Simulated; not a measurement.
# Li$_{2}$Pt: geometry relaxation (part 1 of 2)

- system: Li$_{2}$Pt (3 atoms in the cell)
- method: DFT, PBEsol, all-electron LAPW, non-relativistic, no spin polarisation

It belongs to a series of runs on one base structure; here: no relativity, cell and atoms relaxed.

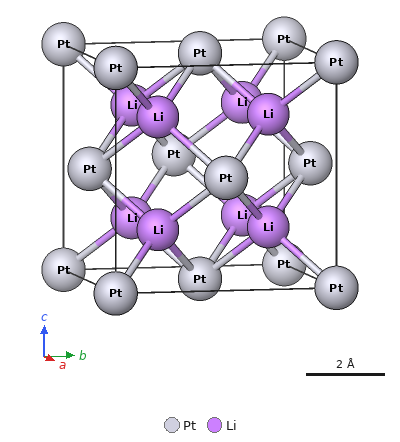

Fig. 1: The structure as given in the input (ball-and-stick view of the cell 4 times as large as that of the calculation, set on its symmetry axes, seen slightly off an axis). An atom can appear more than once, as a periodic image. Near neighbours in the periodic cell (some may lie outside the picture): Pt has 8 Li at 2.54 Å; Li has 4 Pt at 2.54 Å.

**Input**
```yaml
crystal:
  lattice:
    - [0.0, 2.9314328445, 2.9314328445]
    - [2.9314328445, 0.0, 2.9314328445]
    - [2.9314328445, 2.9314328445, 0.0]
  atoms:
    - { symbol: Pt, position: [0.0, 0.0, 0.0] }
    - { symbol: Li, position: [0.25, 0.25, 0.25] }
    - { symbol: Li, position: [0.75, 0.75, 0.75] }
kpoints:
  mp_grid: { grid: [11, 11, 11] }
scf:
  occupations: { method: fermi_dirac, width: 0.05 }
hamiltonian:
  xc: pbesol
  pseudopotentials:
    kind: all_electron
    lapw: { basis_error: 0.0005 }
    relativity: none
output:
  forces: true
  stress: true
  eigenvalues: true
relax:
  f_tol: 0.005
  max_steps: 20
  cell: {}
```

Run on 1 thread of AMD EPYC (Zen 3), 32 GiB of memory available, shared host.

Launch command:
```bash
dft run input.yaml --threads 1 --pin off --max-ram 3072MiB --backend cpu --events-out ev --progress --plain --runs-dir out
```

**Log**
```
The last accepted step is kept in [file] (removed where the run ends without a failure and the disk answers)
LAPW: plane waves up to 8.078 Å⁻¹, error target 5.0e-4 eV per atom; Li in spheres of 0.980 Å, 3 of its electrons in bands, Dirac shells []; Pt in spheres of 1.482 Å, 42 of its electrons in bands, Dirac shells [] (how accurate: hamiltonian.pseudopotentials.lapw.basis_error, Limitations)
Engine: dft, x86_64-unknown-linux-gnu
Pseudopotentials: kind: all_electron
Pseudopotential: Pt, LAPW, valence charge 42, lapw/all_electron/none/Pt, Schrödinger's equation, point nucleus
Pseudopotential: Li, LAPW, valence charge 3, lapw/all_electron/none/Li, Schrödinger's equation, point nucleus
Functional definition: PBEsol
  exchange = pbesol_x
  correlation = pbesol_c
Crystal: 3 atoms, lattice volume = 50.381 Å³
Basis set: ecut = 248.6043523134449 eV, 459 PW (Γ), exchange–correlation at level 2
Bands: 29, of which v1, the nominal top of the filled ones, is band 24 counted from 1 (23 counted from 0)
Symmetry: 48 space group operations
Space group: Fm-3m (ITA 225), of the structure as read, at distance tolerance 3.7e-5 Å
k-points: 56 of 1331
Non-local potential: Pt, projectors of the file, none
Non-local potential: Li, projectors of the file, none
Initial density: superposition of atomic densities (chi_scale 0.1, normalization cell, long waves kept (reshape's long-wave potential 0.00 eV rms))
Initial wavefunctions: plane waves of lowest kinetic energy (no species holds an atomic orbital)
Functional: x = pbesol(κ = 0.804, μ = 0.12345679012345678), c = pbesol(β = 0.046)
iter 1 solved again at ethr=1.17e-4 eV; its pass at ethr=1.00e-1 eV (dr2=5.62e-2 eV) is discarded
SCF iter   1: F=—  HF=-471998.921707 eV  |F-HF|=—  |Δ(HF+E_count)|=         —  Δρ=7.99e-3  dr2=5.62e-2  ethr=1.17e-4  ⟨swp⟩=3.1  Hψ=10701  notcnv=0
preconditioner: auto → Kerker (q_TF=auto, 2.706 Å⁻¹)  [metal: Δε(μ)=0.111 eV  Ē_g=8.041 eV  σ=0.050 eV  W_gap=0.47  n_scr=14 (ndim 8)  ℏωp=18.1 eV  f_vac=0.021  D(μ)=0.68/eV (n_scr^D=0)]
SCF iter   2: F=—  HF=-471998.920265 eV  |F-HF|=—  |Δ(HF+E_count)|=   1.44e-3  Δρ=9.60e-3  dr2=1.06e-1  ethr=1.17e-4  ⟨swp⟩=2.1  Hψ=4880  notcnv=0
SCF iter   3: F=—  HF=-471998.892155 eV  |F-HF|=—  |Δ(HF+E_count)|=   2.81e-2  Δρ=6.85e-3  dr2=5.46e-2  ethr=1.17e-4  ⟨swp⟩=2.0  Hψ=4605  notcnv=0
SCF iter   4: F=—  HF=-471998.884996 eV  |F-HF|=—  |Δ(HF+E_count)|=   7.16e-3  Δρ=2.96e-3  dr2=1.03e-2  ethr=1.14e-4  ⟨swp⟩=2.0  Hψ=4341  notcnv=0
iter 5 solved again at ethr=1.02e-6 eV; its pass at ethr=2.14e-5 eV (dr2=4.89e-4 eV) is discarded
SCF iter   5: F=—  HF=-471998.885059 eV  |F-HF|=—  |Δ(HF+E_count)|=   6.28e-5  Δρ=6.79e-4  dr2=4.88e-4  ethr=1.02e-6  ⟨swp⟩=2.0  Hψ=7910  notcnv=0
SCF iter   6: F=—  HF=-471998.884014 eV  |F-HF|=—  |Δ(HF+E_count)|=         —  Δρ=4.25e-4  dr2=1.20e-4  ethr=1.02e-6  ⟨swp⟩=2.0  Hψ=4598  notcnv=0
the basis was enlarged: its passes take 90.5 KiB over the memory plan, 1 of 1 planned eigensolver slots
SCF iter   7: F=—  HF=-471998.884046 eV  |F-HF|=—  |Δ(HF+E_count)|=   3.20e-5  Δρ=2.04e-4  dr2=2.86e-5  ethr=2.49e-7  ⟨swp⟩=2.1  Hψ=4602  notcnv=0
SCF iter   8: F=—  HF=-471998.884055 eV  |F-HF|=—  |Δ(HF+E_count)|=   9.27e-6  Δρ=3.85e-5  dr2=1.24e-6  ethr=5.95e-8  ⟨swp⟩=3.0  Hψ=4697  notcnv=0
SCF iter   9: F=—  HF=-471998.884055 eV  |F-HF|=—  |Δ(HF+E_count)|=   1.07e-7  Δρ=1.82e-5  dr2=2.97e-7  ethr=2.58e-9  ⟨swp⟩=2.0  Hψ=4598  notcnv=0
SCF iter  10: F=-471998.884055 eV  HF=-471998.884055 eV  |F-HF|=1.40e-9  |Δ(HF+E_count)|=   1.14e-7  Δρ=2.08e-6  dr2=1.68e-9  ethr=6.18e-10  ⟨swp⟩=2.0  Hψ=4598  notcnv=0
SCF 1 converged in 10 iterations: F = -471998.884055 eV  dr2 = 1.68e-9
relax step   1: F+E_penalty+E_count = -471998.88405519 eV  Δ(F+E_penalty+E_count) = +0.000e0 eV  max|allowed force component| = 2.313e-18 eV/Å  Δτ_max = 0.0000 Å  P = +4.012 GPa  Ω = 50.381 Å³  (10 SCF iters, accepted)
Crystal: 3 atoms, lattice volume = 54.724 Å³
Basis set: ecut = 235.2707049070837 eV, 459 PW (Γ), exchange–correlation at level 2
Initial density: handed on by an earlier stage of this run
Initial wavefunctions: those handed on with the density
iter 1 solved again at ethr=1.25e-5 eV; its pass at ethr=1.00e-1 eV (dr2=5.98e-3 eV) is discarded
SCF iter   1: F=—  HF=-471998.951022 eV  |F-HF|=—  |Δ(HF+E_count)|=         —  Δρ=2.36e-3  dr2=5.87e-3  ethr=1.25e-5  ⟨swp⟩=3.6  Hψ=7960  notcnv=0
preconditioner: auto → Kerker (q_TF=auto, 2.669 Å⁻¹)  [metal: Δε(μ)=0.030 eV  Ē_g=7.701 eV  σ=0.050 eV  W_gap=0.15  n_scr=14 (ndim 8)  ℏωp=17.4 eV  f_vac=0.116  D(μ)=0.66/eV (n_scr^D=0)]
iter 2 solved again at ethr=1.34e-7 eV; its pass at ethr=1.22e-5 eV (dr2=6.41e-5 eV) is discarded
SCF iter   2: F=—  HF=-471998.947882 eV  |F-HF|=—  |Δ(HF+E_count)|=   3.14e-3  Δρ=3.22e-4  dr2=6.35e-5  ethr=1.34e-7  ⟨swp⟩=2.0  Hψ=7796  notcnv=0
SCF iter   3: F=—  HF=-471998.947055 eV  |F-HF|=—  |Δ(HF+E_count)|=   8.27e-4  Δρ=8.19e-4  dr2=8.08e-4  ethr=1.32e-7  ⟨swp⟩=3.0  Hψ=4938  notcnv=0
SCF iter   4: F=—  HF=-471998.946892 eV  |F-HF|=—  |Δ(HF+E_count)|=   1.63e-4  Δρ=3.93e-4  dr2=2.06e-4  ethr=1.32e-7  ⟨swp⟩=3.0  Hψ=4675  notcnv=0
SCF iter   5: F=—  HF=-471998.946879 eV  |F-HF|=—  |Δ(HF+E_count)|=   1.24e-5  Δρ=1.15e-4  dr2=1.49e-5  ethr=1.32e-7  ⟨swp⟩=2.1  Hψ=4516  notcnv=0
SCF iter   6: F=—  HF=-471998.946880 eV  |F-HF|=—  |Δ(HF+E_count)|=   1.07e-6  Δρ=4.24e-5  dr2=1.70e-6  ethr=3.11e-8  ⟨swp⟩=2.0  Hψ=4598  notcnv=0
SCF iter   7: F=—  HF=-471998.946881 eV  |F-HF|=—  |Δ(HF+E_count)|=   3.84e-7  Δρ=1.37e-5  dr2=1.86e-7  ethr=3.55e-9  ⟨swp⟩=2.3  Hψ=4617  notcnv=0
SCF iter   8: F=-471998.946881 eV  HF=-471998.946881 eV  |F-HF|=1.82e-8  |Δ(HF+E_count)|=   8.27e-8  Δρ=5.02e-6  dr2=2.68e-8  ethr=3.87e-10  ⟨swp⟩=3.0  Hψ=4685  notcnv=0
SCF 2 converged in 8 iterations: F = -471998.946881 eV  dr2 = 2.68e-8
relax step   2: F+E_penalty+E_count = -471998.94688067 eV  Δ(F+E_penalty+E_count) = -6.283e-2 eV  max|allowed force component| = 9.637e-18 eV/Å  Δτ_max = 0.0000 Å  P = +0.836 GPa  Ω = 54.724 Å³  (8 SCF iters, accepted)
Crystal: 3 atoms, lattice volume = 55.993 Å³
Basis set: ecut = 231.70223766239778 eV, 459 PW (Γ), exchange–correlation at level 2
iter 1 solved again at ethr=1.18e-6 eV; its pass at ethr=1.00e-1 eV (dr2=5.65e-4 eV) is discarded
SCF iter   1: F=—  HF=-471998.950982 eV  |F-HF|=—  |Δ(HF+E_count)|=         —  Δρ=6.71e-4  dr2=4.91e-4  ethr=1.18e-6  ⟨swp⟩=3.7  Hψ=7924  notcnv=0
preconditioner: auto → Kerker (q_TF=auto, 2.659 Å⁻¹)  [metal: Δε(μ)=0.032 eV  Ē_g=7.530 eV  σ=0.050 eV  W_gap=0.16  n_scr=14 (ndim 8)  ℏωp=17.2 eV  f_vac=0.118  D(μ)=0.66/eV (n_scr^D=0)]
iter 2 solved again at ethr=5.93e-9 eV; its pass at ethr=1.02e-6 eV (dr2=2.85e-6 eV) is discarded
SCF iter   2: F=—  HF=-471998.950719 eV  |F-HF|=—  |Δ(HF+E_count)|=   2.63e-4  Δρ=8.43e-5  dr2=2.81e-6  ethr=5.93e-9  ⟨swp⟩=2.6  Hψ=7973  notcnv=0
SCF iter   3: F=—  HF=-471998.950637 eV  |F-HF|=—  |Δ(HF+E_count)|=   8.13e-5  Δρ=2.25e-4  dr2=6.36e-5  ethr=5.85e-9  ⟨swp⟩=3.0  Hψ=4940  notcnv=0
SCF iter   4: F=—  HF=-471998.950624 eV  |F-HF|=—  |Δ(HF+E_count)|=   1.32e-5  Δρ=1.09e-4  dr2=1.65e-5  ethr=5.85e-9  ⟨swp⟩=3.0  Hψ=4740  notcnv=0
SCF iter   5: F=—  HF=-471998.950623 eV  |F-HF|=—  |Δ(HF+E_count)|=   9.03e-7  Δρ=3.18e-5  dr2=1.15e-6  ethr=5.85e-9  ⟨swp⟩=2.9  Hψ=4657  notcnv=0
SCF iter   6: F=—  HF=-471998.950623 eV  |F-HF|=—  |Δ(HF+E_count)|=   1.46e-7  Δρ=1.12e-5  dr2=1.18e-7  ethr=2.39e-9  ⟨swp⟩=2.0  Hψ=4598  notcnv=0
SCF iter   7: F=-471998.950623 eV  HF=-471998.950623 eV  |F-HF|=4.13e-9  |Δ(HF+E_count)|=   3.20e-8  Δρ=3.68e-6  dr2=1.46e-8  ethr=2.46e-10  ⟨swp⟩=2.3  Hψ=4618  notcnv=0
SCF 3 converged in 7 iterations: F = -471998.950623 eV  dr2 = 1.46e-8
relax step   3: F+E_penalty+E_count = -471998.95062344 eV  Δ(F+E_penalty+E_count) = -3.743e-3 eV  max|allowed force component| = 1.850e-17 eV/Å  Δτ_max = 0.0000 Å  P = +0.123 GPa  Ω = 55.993 Å³  (7 SCF iters, accepted)
Crystal: 3 atoms, lattice volume = 56.218 Å³
Basis set: ecut = 231.08402233434637 eV, 459 PW (Γ), exchange–correlation at level 2
iter 1 solved again at ethr=4.36e-8 eV; its pass at ethr=1.00e-1 eV (dr2=2.10e-5 eV) is discarded
SCF iter   1: F=—  HF=-471998.950725 eV  |F-HF|=—  |Δ(HF+E_count)|=         —  Δρ=1.18e-4  dr2=1.56e-5  ethr=4.36e-8  ⟨swp⟩=4.1  Hψ=7986  notcnv=0
preconditioner: auto → Kerker (q_TF=auto, 2.657 Å⁻¹)  [metal: Δε(μ)=0.031 eV  Ē_g=7.491 eV  σ=0.050 eV  W_gap=0.15  n_scr=14 (ndim 8)  ℏωp=17.2 eV  f_vac=0.122  D(μ)=0.67/eV (n_scr^D=0)]
iter 2 solved again at ethr=1.49e-10 eV; its pass at ethr=3.25e-8 eV (dr2=7.16e-8 eV) is discarded
SCF iter   2: F=—  HF=-471998.950716 eV  |F-HF|=—  |Δ(HF+E_count)|=   8.67e-6  Δρ=1.43e-5  dr2=7.06e-8  ethr=1.49e-10  ⟨swp⟩=2.9  Hψ=8005  notcnv=0
SCF iter   3: F=—  HF=-471998.950713 eV  |F-HF|=—  |Δ(HF+E_count)|=   2.76e-6  Δρ=3.91e-5  dr2=1.98e-6  ethr=1.47e-10  ⟨swp⟩=3.0  Hψ=4940  notcnv=0
SCF iter   4: F=—  HF=-471998.950713 eV  |F-HF|=—  |Δ(HF+E_count)|=   4.06e-7  Δρ=1.92e-5  dr2=5.21e-7  ethr=1.47e-10  ⟨swp⟩=3.0  Hψ=4757  notcnv=0
SCF iter   5: F=-471998.950713 eV  HF=-471998.950713 eV  |F-HF|=2.79e-9  |Δ(HF+E_count)|=   4.67e-8  Δρ=5.64e-6  dr2=3.67e-8  ethr=1.47e-10  ⟨swp⟩=3.0  Hψ=4659  notcnv=0
SCF 4 converged in 5 iterations: F = -471998.950713 eV  dr2 = 3.67e-8
relax step   4: F+E_penalty+E_count = -471998.95071277 eV  Δ(F+E_penalty+E_count) = -8.933e-5 eV  max|allowed force component| = 1.503e-17 eV/Å  Δτ_max = 0.0000 Å  P = +0.005 GPa  Ω = 56.218 Å³  (5 SCF iters, accepted)
iter 1 solved again at ethr=3.74e-11 eV; its pass at ethr=1.00e-1 eV (dr2=1.80e-8 eV) is discarded
SCF iter   1: F=—  HF=-471998.950713 eV  |F-HF|=—  |Δ(HF+E_count)|=         —  Δρ=3.93e-6  dr2=1.80e-8  ethr=3.74e-11  ⟨swp⟩=3.7  Hψ=7836  notcnv=0
preconditioner: auto → Kerker (q_TF=auto, 2.657 Å⁻¹)  [metal: Δε(μ)=0.031 eV  Ē_g=7.488 eV  σ=0.050 eV  W_gap=0.15  n_scr=14 (ndim 8)  ℏωp=17.2 eV  f_vac=0.122  D(μ)=0.67/eV (n_scr^D=0)]
SCF iter   2: F=-471998.950713 eV  HF=-471998.950713 eV  |F-HF|=2.01e-8  |Δ(HF+E_count)|=   3.36e-7  Δρ=4.85e-6  dr2=3.26e-8  ethr=3.74e-11  ⟨swp⟩=2.6  Hψ=4642  notcnv=0
SCF 5 converged in 2 iterations: F = -471998.950713 eV  dr2 = 3.26e-8
relax step   5: F+E_penalty+E_count = -471998.95071292 eV  Δ(F+E_penalty+E_count) = -1.483e-7 eV  max|allowed force component| = 1.850e-17 eV/Å  Δτ_max = 0.0000 Å  P = +0.005 GPa  Ω = 56.218 Å³  stress off target by 5.04e-3 GPa  SCF on the basis re-selected at this cell (its energy is not comparable with the rows above)  (2 SCF iters)
```

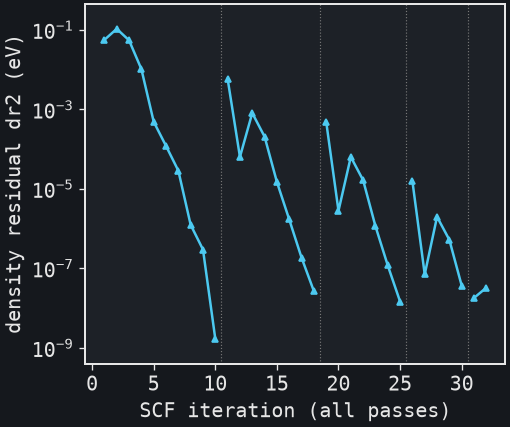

Fig. 2: Convergence of the self-consistent field: density residual dr2 against the SCF iteration. The dotted lines part the SCF passes of the relaxation: geometry steps, rejected trials and re-solves on a re-selected basis. The 5 passes take 2 to 10 iterations each, 32 in all.

The run behind this (3 atoms in its input) needed 55 s on one thread of AMD EPYC 7R43 (Zen 3). The machine was shared, so the time is rough. The program was a development build.
